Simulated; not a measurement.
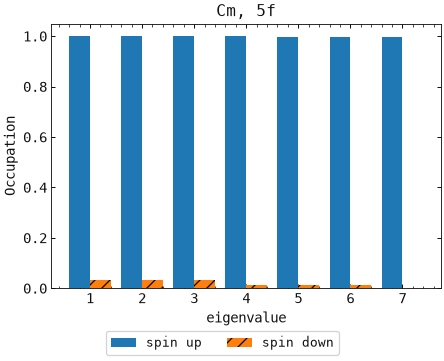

What does the plot show?

Eigenvalues of the local occupation matrix of the f shell (Löwdin-orthogonalised atomic projectors). System: CmBi, space group Fm-3m, 2 atoms in the cell, rocksalt type. Computed with an electronic-structure code: DFT PBE+U, scalar-relativistic, plane waves, PAW, Ueff = 2 eV on Cm f, spin-polarised, 4×4×4 k mesh, 420 eV cutoff, Gaussian smearing of 0.05 eV.

Counting eigenvalues over 0.6 as filled, Cm has 7 filled f states (f⁷), 7 up and 0 down; the eigenvalues sum to 7.1. The small eigenvalues come from mixing with neighbours' orbitals.

The run may have settled in a state above the lowest, so this need not be the ground state. The k mesh is coarse for this system. Spin-orbit coupling is left out, which matters for Cm and Bi.

The PBE+U single point behind this (2 atoms in its input) took 1.4 s of wall time on 4 threads of Intel Xeon Platinum 8375C (Ice Lake), with a peak memory of 0.45 GiB. The host was shared with other jobs. The program was a development build.
